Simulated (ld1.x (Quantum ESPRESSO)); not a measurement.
## Pseudopotential generation, with input and output: Mo

Molybdenum (Mo, Z = 42), core [Kr], reference valence 4d5 5s1 5p0, valence charge 6. Level asked for: ultrasoft potential, PBE, scalar-relativistic, made with ld1.x (Quantum ESPRESSO) 7.5.

What the run reported:

- outcome: ended with an error
- hardware: 1 CPU thread, shared host

What went wrong:

The generator stopped with the message “chargeps: negative rho”. In words: the spherical valence density built from the smooth waves and the augmentation charge turned negative at some radius.

Input:
```
 &input
   title='Mo', zed=42., rel=1, dft='PBE', iswitch=3,
   config='[Kr] 4d5 5s1 5p0',
   nld=3, rlderiv=3.80, eminld=-2.0, emaxld=5.0, deld=0.02
 /
 &inputp
   pseudotype=3, tm=.true., lloc=-2, rcloc=3.15,
   nlcc=.true.,
   which_augfun='PSQ', rmatch_augfun=1.05,
   file_pseudopw='Mo.UPF', file_wfcaegen='ae.wfc', file_wfcncgen='nc.wfc', file_beta='beta', file_chi='chi', file_wfcusgen='us.wfc'
 /
6
5S  1  0   1.00   0.00  2.15  2.75  0.0
5S  1  0   0.00   0.05  2.15  2.75  0.0
5P  2  1   0.00   0.00  2.80  3.50  0.0
5P  2  1   0.00   1.15  2.80  3.50  0.0
4D  3  2   5.00   0.00  1.45  2.00  0.0
4D  3  2   0.00   3.45  1.45  2.00  0.0
 &test
   configts(1)='4d5 5s1 5p0'
 /
```

Launched with:
```bash
ld1.x < Mo.in > Mo.out
```

The program's output:
```
     Program LD1 v.7.5
     --------------------------- All-electron run ----------------------------

     Mo
     scalar relativistic calculation

     atomic number is 42.00
     dft =PBE   lsd =0 sic =0 latt =0  beta=0.20 tr2=1.0E-14
     Exchange-correlation= PBE
                           (   1   4   3   4   0   0   0)
     mesh =1229 r(mesh) = 100.71859 a.u. xmin = -7.00 dx = 0.01250
     1 Ry =  13.60569312 eV, c = 137.03599908

     n l     nl                  e(Ry)          e(Ha)          e(eV)
     1 0     1S 1( 2.00)     -1456.9408      -728.4704    -19822.6900
     2 0     2S 1( 2.00)      -205.7692      -102.8846     -2799.6323
     2 1     2P 1( 6.00)      -183.9502       -91.9751     -2502.7696
     3 0     3S 1( 2.00)       -35.0245       -17.5123      -476.5332
     3 1     3P 1( 6.00)       -27.8740       -13.9370      -379.2445
     4 0     4S 1( 2.00)        -4.7294        -2.3647       -64.3466
     4 1     4P 1( 6.00)        -2.8286        -1.4143       -38.4852
     3 2     3D 1(10.00)       -16.2417        -8.1208      -220.9794
     4 2     4D 1( 5.00)        -0.2758        -0.1379        -3.7528
     5 0     5S 1( 1.00)        -0.3003        -0.1502        -4.0863
     5 1     5P 1( 0.00)        -0.0767        -0.0383        -1.0434

     final scf error:  3.0E-18 reached in  30 iterations

     Etot =   -8097.243804 Ry,   -4048.621902 Ha, -110168.614337 eV

     Ekin =    8348.961097 Ry,    4174.480548 Ha,  113593.402581 eV
     Encl =  -19514.479581 Ry,   -9757.239791 Ha, -265508.020635 eV
     Eh   =    3315.195666 Ry,    1657.597833 Ha,   45105.534870 eV
     Exc  =    -246.920985 Ry,    -123.460493 Ha,   -3359.531153 eV

     normalization and overlap integrals

     s(1S/1S) =  1.000000  <r> =   0.0352  <r2> =    0.0017  r(max) =   0.0229
     s(2S/2S) =  1.000000  <r> =   0.1537  <r2> =    0.0279  r(max) =   0.1303
     s(2P/2P) =  1.000000  <r> =   0.1340  <r2> =    0.0219  r(max) =   0.1041
     s(3S/3S) =  1.000000  <r> =   0.4289  <r2> =    0.2107  r(max) =   0.3819
     s(3P/3P) =  1.000000  <r> =   0.4306  <r2> =    0.2158  r(max) =   0.3771
     s(4S/4S) =  1.000000  <r> =   1.1075  <r2> =    1.3914  r(max) =   0.9874
     s(4P/4P) =  1.000000  <r> =   1.2378  <r2> =    1.7597  r(max) =   1.0777
     s(3D/3D) =  1.000000  <r> =   0.4153  <r2> =    0.2074  r(max) =   0.3246
     s(4D/4D) =  1.000000  <r> =   1.9997  <r2> =    5.0758  r(max) =   1.3838
     s(5S/5S) =  1.000000  <r> =   3.5954  <r2> =   14.9208  r(max) =   2.9295
     s(5P/5P) =  1.000000  <r> =   5.3883  <r2> =   34.4647  r(max) =   4.1055

     ------------------------ End of All-electron run ------------------------

     --------------------- Generating US pseudopotential ---------------------

      Generating local potential from pseudized AE potential:
      Matching radius rcloc =   3.1500
      Enforcing V''(0)=0 (lloc=-2)

      Local pseudo, rcloc= 3.118 Estimated cut-off energy=     3.26 Ry

      Computing core charge for nlcc:

       r > 1.44 : true rho core
       r < 1.44 : rho core = a sin(br)/r    a=   6.80  b=   1.78

      Integrated core pseudo-charge :   7.87
      Wfc-us  5S rcutus= 2.752  Estimated cut-off energy=     5.72 Ry
      Wfc-us  5S rcutus= 2.752  Estimated cut-off energy=     6.20 Ry
      Wfc-us  5P rcutus= 3.534  Estimated cut-off energy=     5.85 Ry
      Wfc-us  5P rcutus= 3.534  Estimated cut-off energy=     8.95 Ry
      Wfc-us  4D rcutus= 1.988  Estimated cut-off energy=    28.93 Ry
      Wfc-us  4D rcutus= 1.988  Estimated cut-off energy=    53.64 Ry

     Q pseudized with Bessel functions
     Expected ecutrho=     334.1004 due to l1=  2   l2=  2

 %%%%%%%%%%%%%%%%%%%%%%%%%%%%%%%%%%%%%%%%%%%%%%%%%%%%%%%%%%%%%%%%%%%%%%%%%%%%%%
     Error in routine chargeps (1):
     negative rho
 %%%%%%%%%%%%%%%%%%%%%%%%%%%%%%%%%%%%%%%%%%%%%%%%%%%%%%%%%%%%%%%%%%%%%%%%%%%%%%

     stopping ...
```

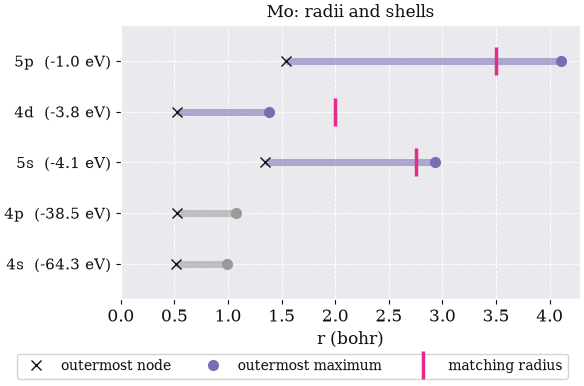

Outer shells of the all-electron reference atom: each bar runs from the outermost node (or the nucleus) to the outermost maximum of u(r); the tick is the radius chosen for the pseudo-wave. Shells without a tick have no pseudo-wave of their own. Levels, nodes and maxima are from ld1.x, scalar-relativistic.

- Radii against the shells: 5s: 2.75 bohr, between node and maximum; 4d: 2.00 bohr, outside the maximum; 5p: 3.50 bohr, between node and maximum.

The run behind this lasted 0.12 s of wall time on one thread (processor not recorded).
